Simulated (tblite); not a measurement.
**Geometry relaxation of C3H8OSSi**

- system: C3H8OSSi
- method: GFN2-xTB geometry optimisation, gas phase (tblite 0.8.0)

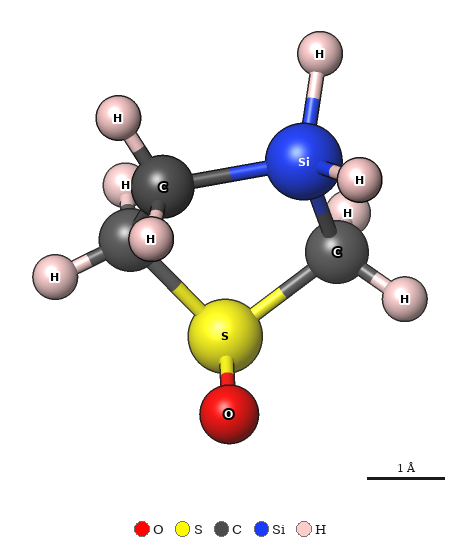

**Figure 1.** The input geometry (ball-and-stick view, seen at a tilt). Bond lengths as drawn: C–C 1.52 Å, C–H 1.08 to 1.10 Å, C–S 1.82 to 1.84 Å, C–Si 1.85 to 1.88 Å, H–Si 1.48 to 1.49 Å and O–S 1.51 Å.

Key numbers

```json
{"quantity": "outcome", "value": "converged"}
{"quantity": "total energy", "value": "−531.1038 eV"}
{"quantity": "hardware", "value": "1 CPU thread, shared host"}
{"quantity": "peak memory", "value": "0.18 GiB"}
```

The input
```
{"job": {"xc": "GFN2-xTB", "basis": "xTB", "kind": "relax"}, "charge": 0, "multiplicity": 1}
O     -0.713400    -1.639200     1.701600
S     -0.729800    -1.567900     0.193700
C     -1.422800     0.048300    -0.277600
C     -0.542400     1.166600     0.264900
Si     1.228400     0.630900    -0.061800
C      0.986600    -1.186700    -0.341800
H     -2.450300     0.124100     0.107300
H     -1.471900     0.079000    -1.371500
H     -0.679900     1.248300     1.357000
H     -0.785700     2.122900    -0.178300
H      1.716500     1.275400    -1.317500
H      2.128000     0.958200     1.065800
H      1.049600    -1.445200    -1.389300
H      1.686400    -1.815500     0.225400
```

The first line tells a small driver script what to run in tblite; the rest is the geometry in Å.

Run as:
```bash
OMP_NUM_THREADS=1 python <driver script> task.json out
```

Log
```
step      E/eV     max force
  0    -530.94618    2.188
  1    -531.05290    0.937
  2    -531.07037    0.267
  3    -531.07786    0.178
  4    -531.08199    0.195
  5    -531.08691    0.254
  6    -531.08959    0.177
  7    -531.09107    0.077
  8    -531.09189    0.082
  9    -531.09268    0.078
 10    -531.09334    0.081
 11    -531.09384    0.069
 12    -531.09427    0.059
 13    -531.09475    0.074
 14    -531.09529    0.083
 15    -531.09577    0.067
 16    -531.09617    0.046
 17    -531.09659    0.058
 18    -531.09710    0.083
 19    -531.09762    0.077
 20    -531.09804    0.051
 21    -531.09839    0.060
 22    -531.09878    0.075
 23    -531.09923    0.074
 24    -531.09970    0.056
 25    -531.10010    0.055
 26    -531.10047    0.059
 27    -531.10082    0.059
 28    -531.10108    0.040
 29    -531.10123    0.025
 30    -531.10131    0.023
 31    -531.10141    0.035
 32    -531.10154    0.038
 33    -531.10169    0.039
 34    -531.10183    0.028
 35    -531.10193    0.026
 36    -531.10200    0.025
 37    -531.10205    0.018
 38    -531.10209    0.017
 39    -531.10214    0.020
 40    -531.10218    0.026
 41    -531.10223    0.022
 42    -531.10227    0.020
 43    -531.10230    0.015
 44    -531.10232    0.014
 45    -531.10234    0.012
 46    -531.10236    0.016
 47    -531.10239    0.017
 48    -531.10241    0.014
 49    -531.10244    0.018
 50    -531.10248    0.020
 51    -531.10253    0.023
 52    -531.10260    0.029
 53    -531.10269    0.027
 54    -531.10278    0.026
 55    -531.10286    0.020
 56    -531.10294    0.027
 57    -531.10306    0.033
 58    -531.10319    0.032
 59    -531.10331    0.028
 60    -531.10339    0.022
 61    -531.10346    0.025
 62    -531.10352    0.020
 63    -531.10358    0.016
 64    -531.10362    0.015
 65    -531.10366    0.022
 66    -531.10371    0.026
 67    -531.10376    0.021
 68    -531.10379    0.010
 69    -531.10380    0.008
 70    -531.10381    0.008
 71    -531.10381    0.006
 72    -531.10382    0.007
 73    -531.10382    0.004
 74    -531.10383    0.004
 75    -531.10383    0.003
 76    -531.10383    0.003
```

Trajectory as extended XYZ (Å, eV, eV/Å), 12 frames, from step=0 to step=76
```
14
Properties=species:S:1:pos:R:3:forces:R:3 step=0 energy=-530.94618
O    -0.7134   -1.6392    1.7016    0.0660   0.3660  -2.0320
S    -0.7298   -1.5679    0.1937   -0.1570  -1.0390   1.9190
C    -1.4228    0.0483   -0.2776   -0.3930   0.8320  -0.0020
C    -0.5424    1.1666    0.2649   -0.1810  -0.2240   0.5250
Si    1.2284    0.6309   -0.0618    1.1480   1.3260  -0.0310
C     0.9866   -1.1867   -0.3418    0.2510  -0.6190   0.2400
H    -2.4503    0.1241    0.1073    0.2560  -0.1860  -0.0420
H    -1.4719    0.0790   -1.3715    0.0970  -0.1460   0.1580
H    -0.6799    1.2483    1.3570   -0.1400  -0.0080  -0.4090
H    -0.7857    2.1229   -0.1783   -0.1970   0.1610  -0.0200
H     1.7165    1.2754   -1.3175   -0.0950  -0.2070   0.2990
H     2.1280    0.9582    1.0658   -0.1940  -0.1330  -0.2320
H     1.0496   -1.4452   -1.3893   -0.0500  -0.2200  -0.1540
H     1.6864   -1.8155    0.2254   -0.4110   0.0960  -0.2180
14
Properties=species:S:1:pos:R:3:forces:R:3 step=6 energy=-531.08959
O    -0.7033   -1.6095    1.6651    0.0080  -0.0050   0.0300
S    -0.7364   -1.5996    0.2022    0.0620   0.1580   0.0500
C    -1.4248    0.0621   -0.2738    0.0090   0.0160  -0.0310
C    -0.5371    1.1673    0.2742   -0.1070  -0.0310   0.0230
Si    1.2690    0.6783   -0.0644   -0.0060  -0.0430   0.0040
C     0.9840   -1.1817   -0.3418    0.0050  -0.0460  -0.0310
H    -2.4447    0.1091    0.1141    0.0850  -0.0240  -0.0100
H    -1.4570    0.0653   -1.3618    0.0120  -0.0090  -0.0280
H    -0.7063    1.2494    1.3481   -0.0030  -0.0180   0.0150
H    -0.8100    2.1268   -0.1656   -0.0450  -0.0160   0.0100
H     1.7300    1.2766   -1.3230    0.0510   0.0080   0.0270
H     2.1411    0.9562    1.0737    0.0200  -0.0090  -0.0360
H     1.0393   -1.4727   -1.3873   -0.0160   0.0000  -0.0410
H     1.6555   -1.8281    0.2182   -0.0750   0.0190   0.0170
14
Properties=species:S:1:pos:R:3:forces:R:3 step=13 energy=-531.09475
O    -0.6897   -1.5889    1.6728    0.0210   0.0340  -0.0070
S    -0.7327   -1.5897    0.2093    0.0130   0.0370   0.0130
C    -1.4196    0.0628   -0.2805   -0.0250  -0.0240   0.0050
C    -0.5425    1.1693    0.2775   -0.0610  -0.0400  -0.0110
Si    1.2650    0.6786   -0.0653    0.0070  -0.0250   0.0010
C     0.9809   -1.1811   -0.3511   -0.0310  -0.0260   0.0190
H    -2.4365    0.0990    0.1105   -0.0100   0.0160  -0.0370
H    -1.4480    0.0616   -1.3697    0.0100   0.0050   0.0230
H    -0.7144    1.2390    1.3528    0.0150  -0.0120  -0.0150
H    -0.8302    2.1269   -0.1568    0.0120   0.0040   0.0220
H     1.7503    1.2796   -1.3112    0.0150   0.0190  -0.0210
H     2.1498    0.9503    1.0623    0.0130  -0.0110   0.0210
H     1.0316   -1.4774   -1.3964    0.0040   0.0070   0.0240
H     1.6355   -1.8304    0.2235    0.0190   0.0170  -0.0370
14
Properties=species:S:1:pos:R:3:forces:R:3 step=20 energy=-531.09804
O    -0.6627   -1.5396    1.6913   -0.0160   0.0290  -0.0040
S    -0.7324   -1.5796    0.2292    0.0170  -0.0370   0.0140
C    -1.4288    0.0596   -0.2889    0.0410  -0.0300   0.0030
C    -0.5513    1.1588    0.2777    0.0220   0.0310   0.0100
Si    1.2620    0.6768   -0.0671   -0.0110  -0.0060   0.0100
C     0.9730   -1.1815   -0.3558    0.0080  -0.0010  -0.0120
H    -2.4536    0.0988    0.0817    0.0260   0.0170  -0.0100
H    -1.4364    0.0558   -1.3777   -0.0010  -0.0190  -0.0050
H    -0.7140    1.2134    1.3547   -0.0080  -0.0240   0.0180
H    -0.8408    2.1238   -0.1358    0.0050   0.0350  -0.0160
H     1.7705    1.2873   -1.3006   -0.0280   0.0030  -0.0120
H     2.1553    0.9315    1.0594   -0.0220  -0.0030   0.0220
H     1.0212   -1.4778   -1.4003   -0.0320   0.0030  -0.0130
H     1.6374   -1.8278    0.2102    0.0000   0.0020  -0.0050
14
Properties=species:S:1:pos:R:3:forces:R:3 step=27 energy=-531.10082
O    -0.6470   -1.4843    1.7127    0.0120  -0.0030   0.0020
S    -0.7253   -1.5717    0.2532   -0.0220  -0.0190   0.0150
C    -1.4201    0.0547   -0.2996   -0.0030   0.0020  -0.0070
C    -0.5528    1.1546    0.2795    0.0560   0.0190   0.0010
Si    1.2604    0.6750   -0.0651   -0.0040  -0.0040   0.0070
C     0.9692   -1.1823   -0.3635    0.0140   0.0190   0.0000
H    -2.4487    0.1053    0.0534   -0.0400  -0.0200   0.0260
H    -1.4175    0.0365   -1.3873    0.0410   0.0070  -0.0350
H    -0.7186    1.1826    1.3576   -0.0070   0.0160  -0.0030
H    -0.8424    2.1270   -0.1181   -0.0100  -0.0070  -0.0020
H     1.7627    1.2934   -1.2979   -0.0130  -0.0040   0.0100
H     2.1424    0.9126    1.0747   -0.0120   0.0050  -0.0080
H     0.9908   -1.4762   -1.4099   -0.0120   0.0100   0.0080
H     1.6462   -1.8277    0.1880   -0.0020  -0.0220  -0.0150
14
Properties=species:S:1:pos:R:3:forces:R:3 step=34 energy=-531.10183
O    -0.6391   -1.4701    1.7230    0.0080  -0.0020  -0.0030
S    -0.7231   -1.5707    0.2646   -0.0160   0.0120  -0.0030
C    -1.4167    0.0532   -0.3023    0.0140   0.0050   0.0110
C    -0.5524    1.1555    0.2805    0.0090  -0.0070   0.0020
Si    1.2602    0.6724   -0.0613   -0.0090   0.0100   0.0070
C     0.9680   -1.1840   -0.3642   -0.0060   0.0040  -0.0010
H    -2.4495    0.1000    0.0440    0.0130   0.0000  -0.0240
H    -1.3952    0.0346   -1.3912   -0.0130  -0.0110   0.0220
H    -0.7206    1.1834    1.3585   -0.0110   0.0160  -0.0110
H    -0.8438    2.1274   -0.1184    0.0040  -0.0240   0.0040
H     1.7542    1.2946   -1.2957    0.0020  -0.0090   0.0140
H     2.1366    0.9117    1.0816    0.0020   0.0010  -0.0080
H     0.9736   -1.4685   -1.4133   -0.0030   0.0040  -0.0030
H     1.6472   -1.8398    0.1720    0.0050   0.0010  -0.0080
14
Properties=species:S:1:pos:R:3:forces:R:3 step=41 energy=-531.10223
O    -0.6319   -1.4645    1.7279    0.0030  -0.0050   0.0060
S    -0.7229   -1.5705    0.2705   -0.0020   0.0050   0.0010
C    -1.4138    0.0515   -0.3010   -0.0070   0.0020  -0.0010
C    -0.5522    1.1550    0.2833   -0.0200  -0.0050  -0.0090
Si    1.2597    0.6704   -0.0562   -0.0080   0.0140   0.0050
C     0.9650   -1.1840   -0.3661   -0.0010  -0.0050  -0.0020
H    -2.4500    0.0998    0.0337    0.0060   0.0030   0.0090
H    -1.3871    0.0288   -1.3894    0.0040  -0.0020   0.0060
H    -0.7265    1.1905    1.3600   -0.0010  -0.0030  -0.0110
H    -0.8436    2.1237   -0.1219    0.0080   0.0010  -0.0050
H     1.7535    1.2923   -1.2900    0.0070   0.0000   0.0000
H     2.1378    0.9122    1.0835    0.0080  -0.0050   0.0090
H     0.9636   -1.4618   -1.4168   -0.0030   0.0020  -0.0100
H     1.6477   -1.8437    0.1604    0.0060  -0.0020   0.0020
14
Properties=species:S:1:pos:R:3:forces:R:3 step=48 energy=-531.10241
O    -0.6272   -1.4650    1.7312    0.0010   0.0030   0.0000
S    -0.7222   -1.5707    0.2740    0.0070   0.0020  -0.0020
C    -1.4144    0.0502   -0.2996   -0.0020   0.0020  -0.0060
C    -0.5537    1.1558    0.2813   -0.0090  -0.0040   0.0010
Si    1.2590    0.6711   -0.0520    0.0070  -0.0070  -0.0060
C     0.9638   -1.1827   -0.3680   -0.0060  -0.0080   0.0040
H    -2.4507    0.1007    0.0346    0.0070  -0.0040   0.0030
H    -1.3852    0.0238   -1.3876   -0.0090  -0.0020  -0.0040
H    -0.7323    1.1936    1.3567    0.0060   0.0110   0.0060
H    -0.8416    2.1236   -0.1284   -0.0030  -0.0020  -0.0020
H     1.7573    1.2910   -1.2850    0.0060   0.0080  -0.0010
H     2.1399    0.9090    1.0868   -0.0050  -0.0050   0.0080
H     0.9579   -1.4568   -1.4200   -0.0010   0.0040   0.0030
H     1.6488   -1.8441    0.1538    0.0010   0.0000  -0.0030
14
Properties=species:S:1:pos:R:3:forces:R:3 step=55 energy=-531.10286
O    -0.6124   -1.4591    1.7396   -0.0080   0.0130  -0.0040
S    -0.7175   -1.5712    0.2835    0.0150   0.0010  -0.0050
C    -1.4153    0.0455   -0.2973   -0.0050  -0.0050   0.0110
C    -0.5554    1.1582    0.2722    0.0020  -0.0020  -0.0030
Si    1.2608    0.6708   -0.0450    0.0030  -0.0140   0.0020
C     0.9614   -1.1809   -0.3714    0.0050   0.0050  -0.0150
H    -2.4489    0.0941    0.0438   -0.0100   0.0050   0.0070
H    -1.3963    0.0106   -1.3857    0.0110   0.0050   0.0140
H    -0.7385    1.2131    1.3464    0.0070   0.0010  -0.0040
H    -0.8410    2.1205   -0.1519   -0.0030  -0.0020  -0.0070
H     1.7772    1.2985   -1.2678   -0.0040  -0.0050   0.0180
H     2.1319    0.8883    1.1060   -0.0130   0.0080   0.0000
H     0.9399   -1.4394   -1.4269    0.0070  -0.0170  -0.0070
H     1.6533   -1.8493    0.1323   -0.0070   0.0090  -0.0070
14
Properties=species:S:1:pos:R:3:forces:R:3 step=62 energy=-531.10352
O    -0.5878   -1.4397    1.7508    0.0200  -0.0020  -0.0010
S    -0.7084   -1.5704    0.2974   -0.0170  -0.0090   0.0040
C    -1.4186    0.0374   -0.2888    0.0050  -0.0070   0.0000
C    -0.5579    1.1607    0.2578    0.0150   0.0060   0.0040
Si    1.2619    0.6649   -0.0322   -0.0120   0.0110   0.0040
C     0.9577   -1.1795   -0.3865    0.0090   0.0080  -0.0050
H    -2.4488    0.0853    0.0625   -0.0050   0.0040   0.0010
H    -1.4086   -0.0078   -1.3763   -0.0050   0.0070  -0.0090
H    -0.7437    1.2451    1.3292   -0.0100   0.0000   0.0010
H    -0.8408    2.1113   -0.1939    0.0090   0.0020   0.0020
H     1.8091    1.3093   -1.2311    0.0030  -0.0020  -0.0040
H     2.1095    0.8605    1.1400   -0.0130   0.0050   0.0010
H     0.9158   -1.4236   -1.4447    0.0000  -0.0100  -0.0060
H     1.6597   -1.8538    0.0936    0.0010  -0.0110   0.0070
14
Properties=species:S:1:pos:R:3:forces:R:3 step=69 energy=-531.10380
O    -0.5699   -1.4366    1.7530    0.0030   0.0010  -0.0070
S    -0.7049   -1.5710    0.3011   -0.0010   0.0040   0.0000
C    -1.4201    0.0354   -0.2854   -0.0010   0.0040   0.0010
C    -0.5585    1.1622    0.2532   -0.0010   0.0030   0.0000
Si    1.2610    0.6626   -0.0283    0.0000  -0.0010   0.0020
C     0.9572   -1.1804   -0.3934    0.0000  -0.0020   0.0000
H    -2.4486    0.0842    0.0716   -0.0020  -0.0030   0.0000
H    -1.4172   -0.0105   -1.3732    0.0000  -0.0050   0.0020
H    -0.7495    1.2587    1.3227    0.0040  -0.0010   0.0010
H    -0.8361    2.1090   -0.2094   -0.0020   0.0020  -0.0010
H     1.8219    1.3116   -1.2185   -0.0020  -0.0050  -0.0010
H     2.0939    0.8544    1.1546    0.0000  -0.0010   0.0030
H     0.9101   -1.4226   -1.4521    0.0020   0.0040   0.0000
H     1.6600   -1.8574    0.0821   -0.0010   0.0000   0.0020
14
Properties=species:S:1:pos:R:3:forces:R:3 step=76 energy=-531.10383
O    -0.5664   -1.4350    1.7525   -0.0010   0.0000   0.0010
S    -0.7044   -1.5703    0.3011    0.0010   0.0000   0.0000
C    -1.4206    0.0356   -0.2852    0.0000   0.0020   0.0000
C    -0.5588    1.1628    0.2526   -0.0010   0.0000   0.0000
Si    1.2606    0.6622   -0.0273    0.0000   0.0000   0.0000
C     0.9571   -1.1803   -0.3943   -0.0020  -0.0020   0.0000
H    -2.4491    0.0837    0.0721    0.0010   0.0000   0.0000
H    -1.4181   -0.0121   -1.3729    0.0000   0.0010   0.0010
H    -0.7491    1.2597    1.3222   -0.0010   0.0000  -0.0010
H    -0.8363    2.1096   -0.2103   -0.0010  -0.0020   0.0000
H     1.8227    1.3097   -1.2176    0.0000  -0.0010  -0.0010
H     2.0921    0.8533    1.1569    0.0000  -0.0010   0.0010
H     0.9103   -1.4212   -1.4533    0.0020   0.0020   0.0000
H     1.6593   -1.8580    0.0814   -0.0010   0.0010  -0.0020
```

Timing: the GFN2-xTB geometry optimisation behind this (14 atoms in its input) needed 0.39 s of wall time on one thread of Intel Xeon Platinum 8488C. The machine was shared with other jobs.
